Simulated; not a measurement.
# Y2C3: from a guess to a relaxed structure

Aim: relax a trial structure of Y2C3 and see where it ends.

Method: DFT PBE, scalar-relativistic, plane waves, PAW.

### 1 The system as given

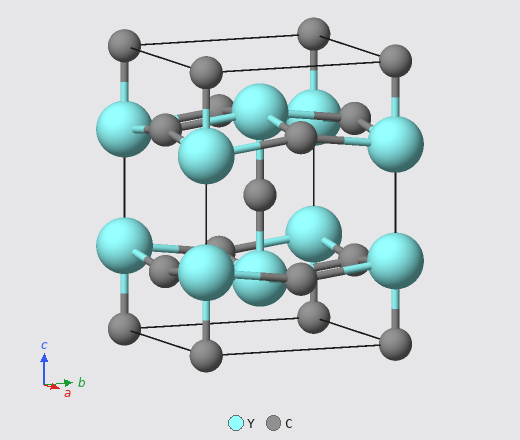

The starting structure, seen slightly off an axis (yttrium teal, carbon grey). Atoms on the faces are drawn again on the opposite ones. The cell drawn here is the conventional one.

Structure file:

```xyz
5
Lattice="-2.5947 2.5947 3.6001 2.5947 -2.5947 3.6001 2.5947 2.5947 -3.6001" Properties=species:S:1:pos:R:3 pbc="T T T"
Y     0.0000    0.0000    5.0831
Y     0.0000    0.0000    2.1170
C     0.0000    2.5947    1.8000
C     2.5947    0.0000    1.8000
C     0.0000    0.0000    0.0000
```

Recipe of the guess: random cell by space group and Wyckoff sites (I4/mmm, No. 139). Lengths come from tabulated atomic sizes and are only a guess.

### 2 Probe: one point on a coarse mesh

Contents of input.yaml:

```yaml
crystal:
  lattice:
    - [-2.5946959, 2.5946959, 3.60008281]
    - [2.5946959, -2.5946959, 3.60008281]
    - [2.5946959, 2.5946959, -3.60008281]
  atoms:
    - { symbol: "Y", position: [0.70597266, 0.70597266, 0.0] }
    - { symbol: "Y", position: [0.29402734, 0.29402734, 0.0] }
    - { symbol: C, position: [0.75, 0.25, 0.5] }
    - { symbol: C, position: [0.25, 0.75, 0.5] }
    - { symbol: C, position: [0.0, 0.0, 0.0] }
basis:
  ecutwfc: 420
kpoints:
  mp_grid: { grid: [6, 6, 6] }
hamiltonian:
  xc: pbe
scf:
  occupations: { method: gaussian, width: 0.1 }
  lower_state_search: "off"
output:
  forces: true
  stress: true
  eigenvalues: true
```

Launch:

```console
$ dft run input.yaml --threads 1 --pin off --max-ram 2560MiB --backend cpu --events-out ev --progress --plain --runs-dir out
```

Standard output (excerpt; [...] marks lines left out):

```text
[...]
SCF converged after 7 iterations
Free energy (F): -8440.869082 eV
[...]
E sigma→0 (E₀):  -8440.858050 eV
Entropy (-TS):   -0.022063 eV (-4.413 meV/atom)
Fermi energy:    6.755354 eV
[...]
--- Forces (eV/Å), atoms counted from 1 ---
  atom   1  Y      0.00000000     0.00000000    -0.34782274
  atom   2  Y      0.00000000     0.00000000     0.34782274
  atom   3  C     -0.00000000    -0.00000000     0.00000000
  atom   4  C      0.00000000     0.00000000     0.00000000
  atom   5  C     -0.00000000     0.00000000    -0.00000000
[...]
--- Stress (GPa, compression-positive) ---
      -15.679434       0.000000       0.000000
        0.000000     -15.679434       0.000000
        0.000000      -0.000000      22.023983
  P = ⅓ Tr σ = -3.1116 GPa (-31.116 kbar)
--- Band table (eV; the first three rows and the last of 30) ---
  k-point 0: bands = ["-34.4334", "-34.2985", "-15.1814", "-14.4262", "-14.4262", "-14.3741", "-14.3391", "-14.3391", "-2.6949", "-1.3602", "-0.8194", "5.3579", "5.3579", "6.1267", "6.2647", "6.5323", "6.5323", "7.7419", "7.7419", "8.2563", "8.3195", "9.7397"]
[...]
```

Wall time 2.7 s (1 thread of Arm Neoverse V2, shared host); peak memory 0.36 GiB.

From the probe: pressure -3.1 GPa, largest force 0.35 eV/Å, gap on this mesh none (metal). A cheap, loose relaxation comes first.

### 3 Spin check on a coarse mesh

Changes to input.yaml since step 2:

```diff
@@ -8,5 +8,5 @@
     - { symbol: "Y", position: [0.29402734, 0.29402734, 0.0] }
-    - { symbol: C, position: [0.75, 0.25, 0.5] }
-    - { symbol: C, position: [0.25, 0.75, 0.5] }
-    - { symbol: C, position: [0.0, 0.0, 0.0] }
+    - { symbol: C, position: [0.75, 0.25, 0.5], spin: 1.0 }
+    - { symbol: C, position: [0.25, 0.75, 0.5], spin: 1.0 }
+    - { symbol: C, position: [0.0, 0.0, 0.0], spin: 1.0 }
 basis:
@@ -24 +24,4 @@
   eigenvalues: true
+  populations: true
+magnetization:
+  spin_polarized: true
```

Launch:

```console
$ dft run input.yaml --threads 1 --pin off --max-ram 2560MiB --backend cpu --events-out ev --progress --plain --runs-dir out
```

Standard output (excerpt; [...] marks lines left out):

```text
[...]
SCF converged after 22 iterations
Magnetization: -0.0000 μB (17.0000 up, 17.0000 down)
Absolute magnetization: 0.0000 μB (∫|ρ↑−ρ↓|, with the PAW one-centre terms)
Spin contamination: 0.0000 ħ² per cell (⟨S²⟩ above its minimum at these occupations)
[...]
        0.000000     -15.679534      -0.000000
        0.000000       0.000000      22.023980
  P = ⅓ Tr σ = -3.1117 GPa (-31.117 kbar)
--- Band table (eV; the first three rows and the last of 60) ---
[... band rows left out ...]
[...]
--- Löwdin populations: 5 sites ---
  site symbol       q [e]    m [muB]
     0      Y     10.3836     0.0000
     1      Y     10.3836     0.0000
     2      C      4.4699    -0.0000
     3      C      4.4699    -0.0000
     4      C      4.2243    -0.0000
  spilling = 0.002016 (of n_electrons = 34.000000)
```

Wall time 15 s (1 thread of Arm Neoverse V2, shared host); peak memory 0.41 GiB.

Site by site:

```csv
atom,Löwdin electrons
Y1,10.38
Y2,10.38
C3,4.47
C4,4.47
C5,4.22
```

The same cell is solved with trial moments on C. The largest site moment that stays is 0.00 μB and the cell's total 0.00 μB. The workflow keeps spin only above 0.25 μB on a site, so the next run goes without spin.

(Continued in part 2 of 3.)
